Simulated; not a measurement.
```sh
dft run in.yaml --threads 2 --pin off --events-out ev --progress --plain --max-ram 4352MiB
```

```yaml
crystal:
  periodic: [false, false, false]
  atoms:
    - {symbol: O, position_ang: [-1.128535, 0.369367, -0.696778]}
    - {symbol: Se, position_ang: [-0.425914, 0.105761, 0.919177]}
    - {symbol: O, position_ang: [1.228145, -0.393941, 0.484439]}
    - {symbol: H, position_ang: [-1.416372, -0.486328, -1.033217]}
    - {symbol: H, position_ang: [1.742676, 0.405141, 0.326370]}
basis:
  gaussian: {orbitals: def2-TZVPP}
hamiltonian: {xc: {name: B3LYP}, dispersion: d4}
```

What structure does this define?

It has 5 atoms: 2 hydrogen, 2 oxygen and 1 selenium (H2O2Se). SMILES: `O[Se]O`. This geometry has C2 symmetry. Coordination: 2 O bent; 1 Se bent.

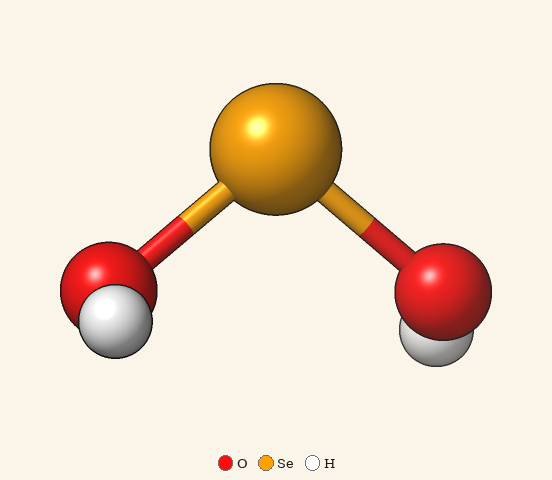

Time and hardware: the B3LYP-D4/def2-TZVPP run behind this (5 atoms in its input) took 1.9 s of wall time on 2 threads of Arm Neoverse V2. The host was shared, and the program was a development build.
